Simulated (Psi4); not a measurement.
**Run report: N$_{2}$, single-point calculation**

System: N$_{2}$, SMILES N#N.
Method: PBE/cc-pCVDZ, RKS (Psi4 1.11).

The geometry comes from this level: PBE0-D4/def2-TZVP.

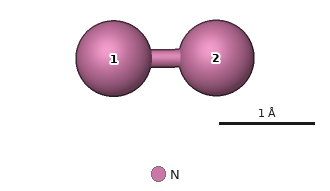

Fig. 1: The structure as given in the input (ball-and-stick view, seen on its broad side; atoms are numbered from 1 in the order of the input). Bond lengths as drawn: N–N 1.09 Å.

### Input (calc.dat)
```
memory 1600 mb

molecule {
  0 1
  N      0.465500    -0.150300     0.239800
  N     -0.465500     0.150300    -0.239800
  symmetry c1
}

set globals {
  basis cc-pCVDZ
  puream true
  scf_type pk
  dft_radial_points 99
  dft_spherical_points 590
}

E, wfn = energy("pbe", return_wfn=True)
```

Hardware: 1 thread of AMD EPYC (Zen 5), 16 GiB of memory available, shared host.

Launch command:
```bash
psi4 -i calc.dat -o calc.out -n 1
```

### What the program printed
```
Psi4 1.11 release

   => Loading Basis Set <=

    Name: CC-PCVDZ
    Role: ORBITAL
    Keyword: BASIS

         ---------------------------------------------------------
                                   SCF
                              RKS Reference
                        1 Threads,   1525 MiB Core
         ---------------------------------------------------------

  ==> Geometry <==

    Molecular point group: c1
    Full point group: D_inf_h

    Geometry (in Angstrom), charge = 0, multiplicity = 1:

       Center              X                  Y                   Z               Mass
    ------------   -----------------  -----------------  -----------------  -----------------
         N            0.544779202980     0.000000000000     0.000000000000    14.003074004430
         N           -0.544779202980    -0.000000000000     0.000000000000    14.003074004430

  Running in c1 symmetry.

  Rotational constants: A = ************  B =      2.02816  C =      2.02816 [cm^-1]
  Rotational constants: A = ************  B =  60802.68807  C =  60802.68807 [MHz]
  Nuclear repulsion =   23.798341769446306

  Charge       = 0
  Multiplicity = 1
  Electrons    = 14
  Nalpha       = 7
  Nbeta        = 7

  ==> Algorithm <==

  SCF Algorithm Type is PK.
  DIIS enabled.
  MOM disabled.
  Fractional occupation disabled.
  Guess Type is SAD.
  Energy threshold   = 1.00e-06
  Density threshold  = 1.00e-06
  Integral threshold = 1.00e-12

  ==> Primary Basis <==

  Basis Set: CC-PCVDZ
    Blend: CC-PCVDZ
    Number of shells: 16
    Number of basis functions: 36
    Number of Cartesian functions: 38
    Spherical Harmonics?: true
    Max angular momentum: 2

  ==> DFT Potential <==

   => LibXC <=

    Version 7.1.2

   => Composite Functional: PBE <=

    PBE GGA Exchange-Correlation Functional

    Deriv               =              1
    GGA                 =           TRUE
    Meta                =          FALSE

    Exchange Hybrid     =          FALSE
    MP2 Hybrid          =          FALSE

   => Exchange Functionals <=

    1.0000     XC_GGA_X_PBE

   => Correlation Functionals <=

    1.0000     XC_GGA_C_PBE

   => LibXC Density Thresholds  <==

    XC_GGA_C_PBE:  1.00E-12
    XC_GGA_X_PBE:  1.00E-15

   => Molecular Quadrature <=

    Radial Scheme          =       TREUTLER
    Pruning Scheme         =           NONE
    Nuclear Scheme         =       TREUTLER

    Blocking Scheme        =         OCTREE
    BS radius alpha        =              1
    Pruning alpha          =              1
    Radial Points          =             99
    Spherical Points       =            590
    Total Points           =         107692
    Total Blocks           =            882
    Max Points             =            256
    Max Functions          =             36
    Weights Tolerance      =       1.00E-15

  ==> Integral Setup <==

  Using in-core PK algorithm.
   Calculation information:
      Number of atoms:                   2
      Number of AO shells:              16
      Number of primitives:             48
      Number of atomic orbitals:        38
      Number of basis functions:        36

      Integral cutoff                 1.00e-12
      Number of threads:                 1

  Performing in-core PK
  Using 444222 doubles for integral storage.
  We computed 9175 shell quartets total.
  Whereas there are 9316 unique shell quartets.

  ==> DiskJK: Disk-Based J/K Matrices <==

    J tasked:                  Yes
    K tasked:                   No
    wK tasked:                  No
    Memory [MiB]:             1044
    Schwarz Cutoff:          1E-12

  Cached 100.0% of DFT collocation blocks in 0.097 [GiB].

  Minimum eigenvalue in the overlap matrix is 5.8664601258E-03.
  Reciprocal condition number of the overlap matrix is 1.8450572493E-03.
    Using symmetric orthogonalization.

  ==> Pre-Iterations <==

  SCF Guess: Superposition of Atomic Densities via on-the-fly atomic UHF (no occupation information).

   -------------------------
    Irrep   Nso     Nmo
   -------------------------
     A         36      36
   -------------------------
    Total      36      36
   -------------------------

  ==> Iterations <==

                        Total Energy        Delta E     RMS |[F,P]|

   @RKS iter SAD:  -109.03764823281523   -1.09038e+02   0.00000e+00
   @RKS iter   1:  -109.36301051228929   -3.25362e-01   9.41982e-03 ADIIS/DIIS
   @RKS iter   2:  -109.38331097718039   -2.03005e-02   7.58546e-03 ADIIS/DIIS
   @RKS iter   3:  -109.41610666419571   -3.27957e-02   1.96861e-04 ADIIS/DIIS
   @RKS iter   4:  -109.41612578205006   -1.91179e-05   3.00950e-05 DIIS
   @RKS iter   5:  -109.41612612150378   -3.39454e-07   8.77107e-07 DIIS
  Energy and wave function converged.

  ==> Post-Iterations <==

   Electrons on quadrature grid:
      Ntotal   =   13.9999999795 ; deviation = -2.053e-08

    Orbital Energies [Eh]
    ---------------------

    Doubly Occupied:

       1A    -14.076075     2A    -14.074812     3A     -1.034660
       4A     -0.478589     5A     -0.416420     6A     -0.416420
       7A     -0.358135

    Virtual:

       8A     -0.048603     9A     -0.048603    10A      0.398386
      11A      0.579770    12A      0.594957    13A      0.594957
      14A      0.688077    15A      0.742734    16A      0.742734
      17A      0.797472    18A      1.230079    19A      1.414159
      20A      1.414159    21A      1.516756    22A      1.516756
      23A      1.908085    24A      1.908085    25A      2.427717
      26A      2.577464    27A      2.577464    28A      2.810898
      29A     24.450018    30A     25.204091    31A     28.747405
      32A     28.854302    33A     28.854302    34A     29.163635
      35A     29.163635    36A     31.258385

    Final Occupation by Irrep:
              A
    DOCC [     7 ]
    NA   [     7 ]
    NB   [     7 ]

  @RKS Final Energy:  -109.41612612150378

   => Energetics <=

    Nuclear Repulsion Energy =             23.7983417694463064
    One-Electron Energy =                -194.9762311234585468
    Two-Electron Energy =                  75.3758466408548458
    DFT Exchange-Correlation Energy =     -13.6140834083463744
    Empirical Dispersion Energy =           0.0000000000000000
    VV10 Nonlocal Energy =                  0.0000000000000000
    Total Energy =                       -109.4161261215037797

Computation Completed

Properties will be evaluated at   0.000000,   0.000000,   0.000000 [a0]

Properties computed using the SCF density matrix

 Multipole Moments:

 ------------------------------------------------------------------------------------
     Multipole            Electronic (a.u.)      Nuclear  (a.u.)        Total (a.u.)
 ------------------------------------------------------------------------------------

 L = 1.  Multiply by 2.5417464519 to convert [e a0] to [Debye]
 Dipole X            :          0.0000000            0.0000000            0.0000000
 Dipole Y            :         -0.0000000            0.0000000           -0.0000000
 Dipole Z            :         -0.0000000            0.0000000           -0.0000000
 Magnitude           :                                                    0.0000000

 ------------------------------------------------------------------------------------

	total time  =          1 seconds =       0.02 minutes

    Psi4 run time: 0:00:00.96
```

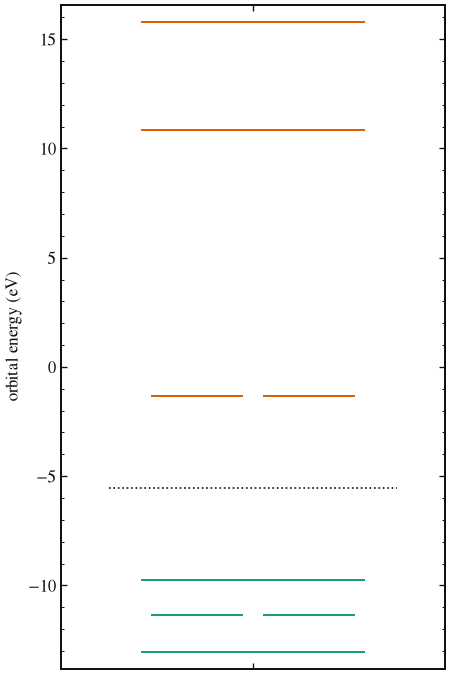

Fig. 2: Orbital energies near the frontier; the dotted line parts filled from empty levels, and levels within 0.02 eV of each other stand side by side. Highest filled −9.75 eV, lowest empty −1.32 eV, 8.43 eV apart.

### Key numbers

| quantity | value |
| --- | --- |
| outcome | converged |
| total energy | −109.416126 hartree |
| basis functions | 36 |
| HOMO | −9.75 eV |
| LUMO | −1.32 eV |
| dipole moment | 0.00 D |
| wall time | 1.6 s |
| peak memory | 0.32 GiB |
